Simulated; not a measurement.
## SrInSn in the AlB2 type: lattice stability ahead of a resistivity run

The plan: relax SrInSn in the AlB2 type, check its phonons, and, if the lattice is stable, compute its Eliashberg function and ρ(T).

Method: DFT PBE, scalar-relativistic, plane waves, PAW; PAW set soft_1.

The structure was built from a prototype and need not be the compound's stable phase.

## Step 1: The structure

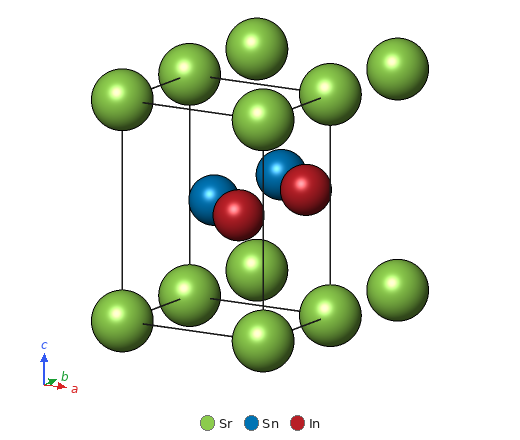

The cell as given, slightly off an axis (strontium green, tin blue, indium red). 1×2×1 cells are drawn. Some periodic images of atoms are drawn too.

## Step 2: Relaxing cell and atoms

Lattice constant and positions set the bands and the force constants, so the cell is relaxed first.

File input.yaml:

```yaml
crystal:
  lattice:
    - [4.93498, 0.0, 0.0]
    - [-2.46749, 4.27382, 0.0]
    - [0.0, 0.0, 5.18173]
  atoms:
    - { symbol: Sr, position: [0.0, 0.0, 0.0] }
    - { symbol: Sn, position: [0.33333333, 0.66666667, 0.5] }
    - { symbol: In, position: [0.66666667, 0.33333333, 0.5] }
kpoints:
  mp_grid: { grid: [9, 9, 6] }
hamiltonian:
  xc: pbe
  pseudopotentials: { kind: paw, paw: { folder: soft_1 } }
scf:
  occupations: { method: gaussian, width: 0.1 }
output:
  forces: true
  stress: true
  eigenvalues: true
relax:
  adjacent_minimum: "off"
  f_tol: 0.005
  max_steps: 80
  cell: { stress_tol: 0.05 }
```

The run is started by

```bash
$ dft run input.yaml --threads 4 --pin off --max-ram 12288MiB --backend cpu --events-out ev --progress --plain --runs-dir out
```

Numbers of over 12 decimals in the logs are rounded to 6 here.

Log:

```text
Engine: dft, x86_64-unknown-linux-gnu
Pseudopotentials: kind: paw
Pseudopotential: Sr, paw, valence charge 10, recommended cutoff 420 eV (normal), soft_1/Sr.paw
Pseudopotential: Sn, paw, valence charge 14, recommended cutoff 420 eV (normal), soft_1/Sn.paw
Pseudopotential: In, paw, valence charge 13, recommended cutoff 420 eV (normal), soft_1/In.paw
Functional definition: PBE
  parameter kappa = 0.804
  parameter beta = 0.066725
  exchange = pbe_x(kappa = kappa, mu = beta*pi^2/3)
  correlation = pbe_c(beta = beta)
Crystal: 3 atoms, lattice volume = 109.289 Å³
Basis set: ecut = 420 eV, 2135 PW (Γ), exchange–correlation on 72×72×72 points (8 copies of the dense FFT grid, shifted against one another)
Bands: 23, of which v1, the nominal top of the filled ones, is band 19 counted from 1 (18 counted from 0)
Symmetry: 12 space group operations
Space group: P-6m2 (ITA 187), of the structure as read, at distance tolerance 4.8e-5 Å
k-points: 48 of 486 (time reversal used)
Non-local potential: Sr, projectors of the file, l = 0: 3, l = 1: 2, l = 2: 2
Non-local potential: Sn, projectors of the file, l = 0: 2, l = 1: 2, l = 2: 2, l = 3: 1
Non-local potential: In, projectors of the file, l = 0: 2, l = 1: 2, l = 2: 2, l = 3: 1
PAW form: soft (Blöchl's): semilocal exchange-correlation on the pseudo side does not see the compensation charge
PAW one-centre angular grid: Sr, 110 points (default); XC on 64 Gauss nodes
PAW one-centre angular grid: Sn, 590 points (default); XC on 64 Gauss nodes
PAW one-centre angular grid: In, 590 points (default); XC on 64 Gauss nodes
Initial density: superposition of atomic densities (chi_scale 0.1, normalization cell, long waves kept (reshape's long-wave potential 0.00 eV rms))
Initial wavefunctions: pseudopotential atomic-orbital guess
Functional: x = pbe(κ = 0.804, μ = 0.219515), c = pbe(β = 0.066725)
SCF iter   1: F=—  HF=-15168.187609 eV  |F-HF|=—  |Δ(HF+E_count)|=         —  Δρ=2.74e-2  dr2=1.73e0  ethr=3.10e-3  ⟨swp⟩=8.5  Hψ=6850  notcnv=0
preconditioner: auto → Kerker (q_TF=auto, 2.278 Å⁻¹)  [metal: Δε(μ)=0.079 eV  Ē_g=15.543 eV  σ=0.100 eV  W_gap=0.42  n_scr=20 (ndim 8)  ℏωp=21.0 eV  f_vac=0.000  D(μ)=1.23/eV (n_scr^D=2)]
SCF iter   2: F=—  HF=-15167.749096 eV  |F-HF|=—  |Δ(HF+E_count)|=   4.39e-1  Δρ=1.56e-2  dr2=5.85e-1  ethr=3.10e-3  ⟨swp⟩=3.9  Hψ=2601  notcnv=0  defer=6
SCF iter   3: F=—  HF=-15167.588469 eV  |F-HF|=—  |Δ(HF+E_count)|=   1.61e-1  Δρ=3.84e-3  dr2=3.71e-2  ethr=1.58e-3  ⟨swp⟩=4.2  Hψ=2202  notcnv=0  defer=6
SCF iter   4: F=—  HF=-15167.580446 eV  |F-HF|=—  |Δ(HF+E_count)|=   8.02e-3  Δρ=1.20e-3  dr2=2.29e-3  ethr=1.00e-4  ⟨swp⟩=3.1  Hψ=2338  notcnv=0  defer=6
SCF iter   5: F=—  HF=-15167.580482 eV  |F-HF|=—  |Δ(HF+E_count)|=   3.57e-5  Δρ=3.07e-4  dr2=2.55e-4  ethr=6.18e-6  ⟨swp⟩=2.0  Hψ=1232  notcnv=0  defer=6
SCF iter   6: F=—  HF=-15167.580499 eV  |F-HF|=—  |Δ(HF+E_count)|=   1.73e-5  Δρ=8.79e-5  dr2=1.82e-5  ethr=6.89e-7  ⟨swp⟩=2.0  Hψ=1704  notcnv=0  defer=6
SCF iter   7: F=—  HF=-15167.580496 eV  |F-HF|=—  |Δ(HF+E_count)|=   3.11e-6  Δρ=3.10e-5  dr2=1.26e-6  ethr=4.93e-8  ⟨swp⟩=2.0  Hψ=1564  notcnv=0  defer=6
SCF iter   8: F=—  HF=-15167.580496 eV  |F-HF|=—  |Δ(HF+E_count)|=   1.64e-7  Δρ=1.18e-5  dr2=2.64e-7  ethr=3.40e-9  ⟨swp⟩=2.0  Hψ=1949  notcnv=0  defer=6
SCF iter   9: F=-15167.580496 eV  HF=-15167.580496 eV  |F-HF|=6.58e-9  |Δ(HF+E_count)|=   3.87e-8  Δρ=3.42e-6  dr2=2.90e-8  ethr=2.70e-10  ⟨swp⟩=9.2  Hψ=5848  notcnv=0
SCF 1 converged in 9 iterations: F = -15167.580496 eV  dr2 = 2.90e-8
  greatest PAW one-centre occupation: 0.990 electrons in one spin orbital (limit 2), on the Sn atom at site 1 (counted from 0), in its partial waves of l = 2
relax step   1: F+E_penalty+E_count = -15167.58049623 eV  Δ(F+E_penalty+E_count) = +0.000e0 eV  max|allowed force component| = 1.156e-16 eV/Å  Δτ_max = 0.0000 Å  P = -1.893 GPa  Ω = 109.289 Å³  (9 SCF iters, dr2 threshold 1.00e-7 eV, accepted)
Crystal: 3 atoms, lattice volume = 103.599 Å³
Basis set: ecut = 420 eV, 2039 PW (Γ), exchange–correlation on 72×72×72 points (8 copies of the dense FFT grid, shifted against one another)
Initial density: handed on by an earlier stage of this run
Initial wavefunctions: those handed on with the density
iter 1 solved again at ethr=4.16e-5 eV; its pass at ethr=3.10e-3 eV (dr2=1.54e-2 eV) is discarded
SCF iter   1: F=—  HF=-15167.660940 eV  |F-HF|=—  |Δ(HF+E_count)|=         —  Δρ=2.07e-3  dr2=1.59e-2  ethr=4.16e-5  ⟨swp⟩=1.8  Hψ=7439  notcnv=0
preconditioner: auto → Kerker (q_TF=auto, 2.298 Å⁻¹)  [metal: Δε(μ)=0.013 eV  Ē_g=16.631 eV  σ=0.100 eV  W_gap=0.07  n_scr=20 (ndim 8)  ℏωp=21.6 eV  f_vac=0.000  D(μ)=2.30/eV (n_scr^D=20)]
SCF iter   2: F=—  HF=-15167.657907 eV  |F-HF|=—  |Δ(HF+E_count)|=   3.03e-3  Δρ=1.36e-3  dr2=6.90e-3  ethr=4.16e-5  ⟨swp⟩=1.6  Hψ=1143  notcnv=0
SCF iter   3: F=—  HF=-15167.655574 eV  |F-HF|=—  |Δ(HF+E_count)|=   2.33e-3  Δρ=3.81e-4  dr2=4.59e-4  ethr=1.86e-5  ⟨swp⟩=2.0  Hψ=1290  notcnv=0
SCF iter   4: F=—  HF=-15167.655436 eV  |F-HF|=—  |Δ(HF+E_count)|=   1.38e-4  Δρ=1.51e-4  dr2=4.04e-5  ethr=1.24e-6  ⟨swp⟩=2.9  Hψ=1957  notcnv=0
SCF iter   5: F=—  HF=-15167.655449 eV  |F-HF|=—  |Δ(HF+E_count)|=   1.26e-5  Δρ=3.36e-5  dr2=2.10e-6  ethr=1.09e-7  ⟨swp⟩=2.0  Hψ=1315  notcnv=0
SCF iter   6: F=-15167.655449 eV  HF=-15167.655449 eV  |F-HF|=1.11e-7  |Δ(HF+E_count)|=   1.26e-7  Δρ=1.22e-5  dr2=2.49e-7  ethr=8.11e-10  ⟨swp⟩=9.6  Hψ=6319  notcnv=0
SCF 2 converged in 6 iterations: F = -15167.655449 eV  dr2 = 2.49e-7
relax step   2: F+E_penalty+E_count = -15167.65544878 eV  Δ(F+E_penalty+E_count) = -7.495e-2 eV  max|allowed force component| = 4.009e-17 eV/Å  Δτ_max = 0.0000 Å  P = -0.909 GPa  Ω = 103.599 Å³  energy of the carried Pulay correction = +3.772e-4 eV  (6 SCF iters, dr2 threshold 3.00e-7 eV, accepted)
Crystal: 3 atoms, lattice volume = 98.054 Å³
Basis set: ecut = 420 eV, 1929 PW (Γ), exchange–correlation on 72×72×72 points (8 copies of the dense FFT grid, shifted against one another)
iter 1 solved again at ethr=4.90e-5 eV; its pass at ethr=3.10e-3 eV (dr2=1.81e-2 eV) is discarded
SCF iter   1: F=—  HF=-15167.682727 eV  |F-HF|=—  |Δ(HF+E_count)|=         —  Δρ=2.38e-3  dr2=1.85e-2  ethr=4.90e-5  ⟨swp⟩=1.6  Hψ=7586  notcnv=0
preconditioner: auto → Kerker (q_TF=auto, 2.319 Å⁻¹)  [metal: Δε(μ)=0.041 eV  Ē_g=16.700 eV  σ=0.100 eV  W_gap=0.22  n_scr=20 (ndim 8)  ℏωp=22.2 eV  f_vac=0.000  D(μ)=2.11/eV (n_scr^D=8)]
SCF iter   2: F=—  HF=-15167.679178 eV  |F-HF|=—  |Δ(HF+E_count)|=   3.55e-3  Δρ=1.58e-3  dr2=8.33e-3  ethr=4.90e-5  ⟨swp⟩=1.4  Hψ=1125  notcnv=0
SCF iter   3: F=—  HF=-15167.676315 eV  |F-HF|=—  |Δ(HF+E_count)|=   2.86e-3  Δρ=4.02e-4  dr2=4.74e-4  ethr=2.25e-5  ⟨swp⟩=2.0  Hψ=1320  notcnv=0
SCF iter   4: F=—  HF=-15167.676189 eV  |F-HF|=—  |Δ(HF+E_count)|=   1.26e-4  Δρ=1.72e-4  dr2=4.95e-5  ethr=1.28e-6  ⟨swp⟩=2.9  Hψ=1961  notcnv=0
SCF iter   5: F=—  HF=-15167.676191 eV  |F-HF|=—  |Δ(HF+E_count)|=   2.64e-6  Δρ=3.60e-5  dr2=2.30e-6  ethr=1.34e-7  ⟨swp⟩=2.1  Hψ=1318  notcnv=0
SCF iter   6: F=—  HF=-15167.676191 eV  |F-HF|=—  |Δ(HF+E_count)|=   6.08e-8  Δρ=1.33e-5  dr2=3.11e-7  ethr=8.11e-10  ⟨swp⟩=9.4  Hψ=6460  notcnv=0
SCF iter   7: F=-15167.676191 eV  HF=-15167.676191 eV  |F-HF|=1.10e-8  |Δ(HF+E_count)|=   2.80e-8  Δρ=5.11e-6  dr2=4.78e-8  ethr=8.11e-10  ⟨swp⟩=5.0  Hψ=3969  notcnv=0
SCF 3 converged in 7 iterations: F = -15167.676191 eV  dr2 = 4.78e-8
relax step   3: F+E_penalty+E_count = -15167.67619137 eV  Δ(F+E_penalty+E_count) = -2.074e-2 eV  max|allowed force component| = 6.630e-17 eV/Å  Δτ_max = 0.0000 Å  P = +0.238 GPa  Ω = 98.054 Å³  energy of the carried Pulay correction = +7.793e-4 eV  (7 SCF iters, dr2 threshold 3.00e-7 eV, accepted)
[...]
relax step   4: F+E_penalty+E_count = -15167.67758822 eV  Δ(F+E_penalty+E_count) = -1.397e-3 eV  max|allowed force component| = 2.236e-16 eV/Å  Δτ_max = 0.0000 Å  P = -0.025 GPa  Ω = 99.228 Å³  energy of the carried Pulay correction = +6.910e-4 eV  (5 SCF iters, dr2 threshold 3.00e-7 eV, accepted)
Basis set: ecut = 420 eV, 1953 PW (Γ), exchange–correlation on 72×72×64 points (8 copies of the dense FFT grid, shifted against one another)
Initial wavefunctions: pseudopotential atomic-orbital guess (no wavefunctions were taken with the density)
iter 1 solved again at ethr=1.20e-6 eV; its pass at ethr=3.10e-3 eV (dr2=4.42e-4 eV) is discarded
SCF iter   1: F=—  HF=-15167.677056 eV  |F-HF|=—  |Δ(HF+E_count)|=         —  Δρ=6.56e-5  dr2=8.48e-7  ethr=1.20e-6  ⟨swp⟩=3.7  Hψ=9473  notcnv=0
eigensolver tolerance schedule: the retry pair's looser diagonalisation over-reported the residual by 520.87 of it (diagonalisation noise at 0.25 of the residual, at the tolerance the schedule requests for it); recorded, not acted on — ethr = c·dr2/N_el stays at c = 1.0e-1
preconditioner: auto → Kerker (q_TF=auto, 2.315 Å⁻¹)  [metal: Δε(μ)=0.004 eV  Ē_g=16.776 eV  σ=0.100 eV  W_gap=0.02  n_scr=20 (ndim 8)  ℏωp=22.1 eV  f_vac=0.000  D(μ)=2.19/eV (n_scr^D=20)]
SCF iter   2: F=—  HF=-15167.677054 eV  |F-HF|=—  |Δ(HF+E_count)|=   2.05e-6  Δρ=3.35e-5  dr2=3.02e-7  ethr=2.29e-9  ⟨swp⟩=3.7  Hψ=2746  notcnv=0
SCF iter   3: F=—  HF=-15167.677054 eV  |F-HF|=—  |Δ(HF+E_count)|=   3.19e-7  Δρ=9.00e-6  dr2=5.16e-8  ethr=8.15e-10  ⟨swp⟩=2.0  Hψ=1865  notcnv=0
SCF iter   4: F=—  HF=-15167.677054 eV  |F-HF|=—  |Δ(HF+E_count)|=   8.76e-9  Δρ=1.59e-6  dr2=6.32e-9  ethr=1.40e-10  ⟨swp⟩=2.9  Hψ=1958  notcnv=0
SCF iter   5: F=—  HF=-15167.677054 eV  |F-HF|=—  |Δ(HF+E_count)|=  7.64e-10  Δρ=9.16e-7  dr2=1.97e-9  ethr=1.71e-11  ⟨swp⟩=2.0  Hψ=1951  notcnv=0
SCF iter   6: F=—  HF=-15167.677054 eV  |F-HF|=—  |Δ(HF+E_count)|=  5.46e-12  Δρ=1.77e-7  dr2=8.70e-11  ethr=5.33e-12  ⟨swp⟩=2.0  Hψ=1340  notcnv=0
SCF iter   7: F=-15167.677054 eV  HF=-15167.677054 eV  |F-HF|=3.64e-12  |Δ(HF+E_count)|=  1.46e-11  Δρ=5.57e-8  dr2=4.47e-12  ethr=1.00e-12  ⟨swp⟩=7.6  Hψ=6022  notcnv=0
SCF 5 converged in 7 iterations: F = -15167.677054 eV  dr2 = 4.47e-12
relax step   5: F+E_penalty+E_count = -15167.67705416 eV  Δ(F+E_penalty+E_count) = +5.341e-4 eV  max|allowed force component| = 2.082e-16 eV/Å  Δτ_max = 0.0000 Å  P = -0.028 GPa  Ω = 99.228 Å³  stress off target by 4.39e-2 GPa  SCF on the basis re-selected at this cell (its energy is not comparable with the rows above)  (7 SCF iters)
basis re-selected at this cell: Δ(F+E_penalty+E_count) = +5.341e-4 eV, ΔP = -0.004 GPa vs the last step (what re-selecting the basis moved, of the pressure what is left beyond the Pulay correction that the steps carried, after the strain that the cell walked since its last selection, with what the two solves' SCF thresholds leave and, on support functions, any second-order correction that the steps lacked; it is no measure of the basis error at this ecutwfc). The dense FFT grid was sized anew with the basis: this SCF ran on 36×36×32 points, the steps before it on 36×36×36, so part of this shift can come from that change (see relax.cell in the input reference). [rest of the remark cut]
SCF converged after 7 iterations
Free energy (F): -15167.677054 eV
Harris-Foulkes:  -15167.677054 eV  (|F-HF|=3.64e-12)
Internal energy: -15167.666106 eV  (E = F + TS)
E sigma→0 (E₀):  -15167.671580 eV
Entropy (-TS):   -0.010948 eV (-3.649 meV/atom)
Fermi energy:    8.552584 eV
--- Per-component energies (eV) ---
  E_band       = -261.755961
  E_kinetic    = 618.068613
  E_local      = -3216.724835  (includes V_loc(G=0)·N_el)
  E_nonlocal   = 703.380392
  E_hartree    = 1300.533577
  E_xc         = -443.756212
  E_vxc        = -324.834724  (∫ρ·V_xc dr)
  E_paw        = -11268.499563  (= ΣΔE_a)
  E_vpaw       = -642.712922  (= ΣTr[D̂ρ^β])
  E_aug_tail   = 0.000438  (compensation charges beyond the density's cutoff)
  E_ewald      = -2860.668517
  E_smearing   = -0.010948  (= −TS)
  E_closure    = -0.000000  (closes the sum)
  Σ components = -15167.677054   (vs F -15167.677054, Δ=0.00e0)
--- Forces (eV/Å), atoms counted from 1 ---
  atom   1  Sr    -0.00000000     0.00000000     0.00000000
  atom   2  Sn    -0.00000000     0.00000000    -0.00000000
  atom   3  In     0.00000000    -0.00000000     0.00000000
  max |Σ_I F_I| component: 1.85e-17 eV/Å
--- Stress (GPa, compression-positive) ---
       -0.020616       0.000000      -0.000000
       -0.000000      -0.020616       0.000000
       -0.000000       0.000000      -0.043853
  P = ⅓ Tr σ = -0.0284 GPa (-0.284 kbar)
--- Band table (eV; the first three rows and the last of 48) ---
  k-point 0: bands = [... 15 lower, 7.1519, 7.2922, 7.2922, 7.5317, 9.1006, 10.7654, 10.7654, 11.2716]
  k-point 1: bands = [... 15 lower, 6.4395, 7.3031, 7.4119, 7.4119, 10.0268, 10.2334, 10.2334, 12.0296]
  k-point 2: bands = [... 15 lower, 5.2731, 7.5308, 7.6978, 7.6978, 9.6992, 9.6992, 11.1843, 11.2781]
  k-point 47: bands = [... 15 lower, 2.5328, 5.4388, 6.9555, 7.5118, 10.3239, 11.3808, 11.4530, 12.8931]
--- Relaxed structure (4 steps of the walk, 4 accepted, 1 SCFs on fresh bases) ---
  F+E_penalty+E_count = -15167.67705416 eV   max|allowed force component| = 2.082e-16 eV/Å   (the final SCF, on the basis selected at the relaxed cell)
  cell:  # Å, volume = 99.2281 Å³
    - [4.896887, 0.0, 0]
    - [-2.448444, 4.240829, -6.769017955294646e-18]
    - [0, -8.206997819967021e-18, 4.778196]
  atoms:
    - { symbol: Sr, position: [0, 0, 0] }
    - { symbol: Sn, position: [0.333333, 0.666667, 0.5] }
    - { symbol: In, position: [0.666667, 0.333333, 0.5] }
```

It took 15 s on 4 threads of Intel Xeon Platinum 8375C at 2.90GHz (Ice Lake), shared host; peak memory 0.71 GiB; 58 s of CPU time.

Step by step:

```
step  energy less that of the first step (eV)  largest force component (eV/Å)  pressure (GPa)  volume (Å³)
   1                                   0.0000                          0.0000           -1.89       109.29
   2                                  -0.0750                          0.0000           -0.91       103.60
   3                                  -0.0957                          0.0000            0.24        98.05
   4                                  -0.0971                          0.0000           -0.02        99.23
  5*                                  -0.0966                          0.0000           -0.03        99.23
```

Relaxation steps marked * repeat the geometry before them on a plane-wave basis chosen anew for their cell, so energy and pressure can jump there.

Forces are held to the 12 operations that the run works with; a distortion that breaks them can't arise in this run.

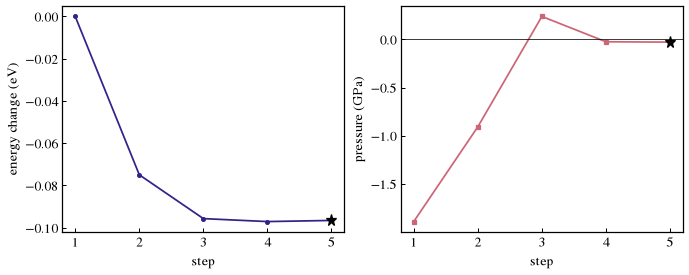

Energy and pressure along the relaxation. Stars mark steps on a basis chosen anew.

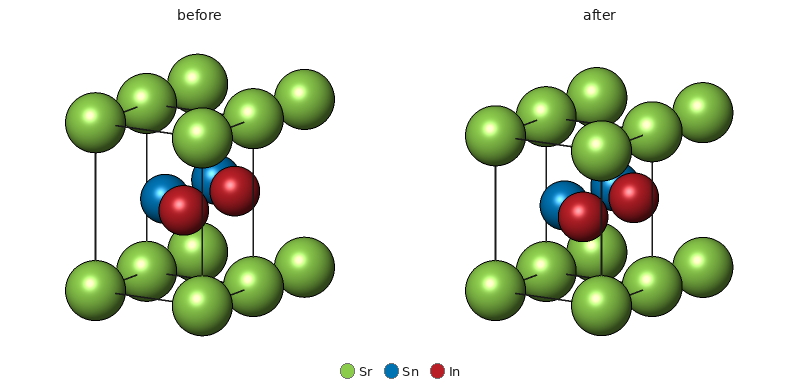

Before and after, at one scale.

```
conventional cell, symmetrised  before  after  change
                         a (Å)   4.935  4.897  -0.8 %
                         b (Å)   4.935  4.897  -0.8 %
                         c (Å)   5.182  4.778  -7.8 %
              volume (Å³/atom)   36.43  33.08  -9.2 %
```

Final coordinates:

```xyz
3
Lattice="4.8969 0.0000 0.0000 -2.4484 4.2408 0.0000 0.0000 0.0000 4.7782" Properties=species:S:1:pos:R:3 pbc="T T T"
Sr    0.0000    0.0000    0.0000
Sn    0.0000    2.8272    2.3891
In    2.4484    1.4136    2.3891
```

This step gave:

```
pressure          : -0.02836 GPa
volume per atom   : 33.08 Å³/atom
metallic on mesh  : yes
gap on the k-mesh : 0 eV
```

The largest force is now zero by symmetry and the largest stress component 0.044 GPa.

## Step 3: Relaxing cell and atoms

The cell moved far, so the relaxation is started again from the new cell to confirm it.

input.yaml, the sections that differ from step 2:

```yaml
crystal:
  lattice:
    - [4.896887329, 0.0, 0.0]
    - [-2.4484436645, 4.2408288264, 0.0]
    - [0.0, 0.0, 4.7781960991]
  atoms:
    - { symbol: Sr, position: [0.0, 0.0, 0.0] }
    - { symbol: Sn, position: [0.3333333333, 0.6666666667, 0.5] }
    - { symbol: In, position: [0.6666666667, 0.3333333333, 0.5] }
# kpoints, hamiltonian, scf, output, relax: as in step 2
```

Log:

```text
[the first part of the log is left out]
  E_vxc        = -324.834727  (∫ρ·V_xc dr)
  E_paw        = -11268.499554  (= ΣΔE_a)
  E_vpaw       = -642.712911  (= ΣTr[D̂ρ^β])
  E_aug_tail   = 0.000438  (compensation charges beyond the density's cutoff)
  E_ewald      = -2860.668517
  E_smearing   = -0.010948  (= −TS)
  E_closure    = -0.000000  (closes the sum)
  Σ components = -15167.677054   (vs F -15167.677054, Δ=0.00e0)
[...]
--- Stress (GPa, compression-positive) ---
       -0.020616      -0.000000      -0.000000
       -0.000000      -0.020616       0.000000
       -0.000000       0.000000      -0.043852
  P = ⅓ Tr σ = -0.0284 GPa (-0.284 kbar)
--- Band table (eV; the first three rows and the last of 48) ---
[...]
--- Relaxed structure (1 steps of the walk, 1 accepted, 1 SCFs on fresh bases) ---
[...]
cell:  # Å, volume = 99.2281 Å³
    - [4.896887, 0.0, 0.0]
    - [-2.448444, 4.240829, 0.0]
    - [0.0, 0.0, 4.7781960991]
  atoms:
    - { symbol: Sr, position: [0.0, 0.0, 0.0] }
    - { symbol: Sn, position: [0.333333, 0.666667, 0.500000] }
    - { symbol: In, position: [0.666667, 0.333333, 0.500000] }
```

Wall time 5.2 s (4 threads); peak memory 0.7 GiB.

Little changed from the start: no atom moved by 0.005 Å and no cell edge by 0.1 %.

The largest force is now zero by symmetry and the largest stress component 0.044 GPa.

## Step 4: Tight relaxation

No force is left; the cell is relaxed once more with another smearing and tight thresholds.

input.yaml, the sections that differ from step 3:

```yaml
kpoints:
  mp_grid: { grid: [6, 6, 6] }
scf:
  occupations: { method: methfessel_paxton, width: 0.2 }
relax:
  adjacent_minimum: "off"
  f_tol: 0.001
  max_steps: 60
  cell: { stress_tol: 0.01 }
# crystal, hamiltonian, output: as in step 3
```

Log:

```text
[the first part of the log is left out]
  E_vxc        = -324.872732  (∫ρ·V_xc dr)
  E_paw        = -11268.475739  (= ΣΔE_a)
  E_vpaw       = -642.671494  (= ΣTr[D̂ρ^β])
  E_aug_tail   = 0.000438  (compensation charges beyond the density's cutoff)
  E_ewald      = -2862.597571
  E_smearing   = 0.004133  (= −TS)
  E_closure    = 0.000000  (closes the sum)
  Σ components = -15167.717260   (vs F -15167.717260, Δ=0.00e0)
[...]
--- Stress (GPa, compression-positive) ---
        0.000034       0.000000       0.000000
        0.000000       0.000034       0.000000
        0.000000       0.000000      -0.000055
  P = ⅓ Tr σ = 0.0000 GPa (0.000 kbar)
--- Band table (eV; the first three rows and the last of 28) ---
[...]
--- Relaxed structure (3 steps of the walk, 3 accepted, 1 SCFs on fresh bases) ---
[...]
cell:  # Å, volume = 99.0754 Å³
    - [4.896165, 0, 1.2611664831759985e-19]
    - [-2.448082, 4.240203, 0]
    - [1.2305982076672649e-19, 0, 4.772251]
  atoms:
    - { symbol: Sr, position: [0, 0, 0] }
    - { symbol: Sn, position: [0.333333, 0.666667, 0.500000] }
    - { symbol: In, position: [0.666667, 0.333333, 0.500000] }
```

It took 5.9 s on 4 threads; peak memory 0.66 GiB.

Step by step:

```
step  energy less that of the first step (eV)  largest force component (eV/Å)  pressure (GPa)  volume (Å³)
   1                                   0.0000                          0.0000           -0.04        99.23
   2                                   0.0000                          0.0000           -0.01        99.12
   3                                   0.0000                          0.0000            0.00        99.08
   4                                   0.0000                          0.0000            0.00        99.08
```

The log counts 1 steps on a newly chosen plane-wave basis, not all of them marked here; energy and pressure can jump at such steps.

```csv
"conventional cell, symmetrised",before,after,change
a (Å),4.897,4.896,-0.0 %
b (Å),4.897,4.896,-0.0 %
c (Å),4.778,4.772,-0.1 %
volume (Å³/atom),33.08,33.03,-0.2 %
```

The relaxed structure:

```
Sr Sn In
1.0
     4.89616    0.00000    0.00000
    -2.44808    4.24020    0.00000
     0.00000    0.00000    4.77225
Sr Sn In
1 1 1
Direct
  0.00000 0.00000 0.00000
  0.33333 0.66667 0.50000
  0.66667 0.33333 0.50000
```

This step gave:

- pressure: 4.75e-6 GPa
- volume per atom: 33.03 Å³/atom

The largest force is now zero by symmetry and the largest stress component 5.5e-5 GPa, small enough for phonons.

(Continued in part 2 of 3.)

[Logs are printed without paths, hosts, clocks, repeated set-up lines and the standing remarks that a program may print on its own settings, such as how far it seeks lower states.]

[Hosts, paths, dates, database ids (printed as entryN), source tags and the programs' standing remarks are cut or masked in the printed files.]
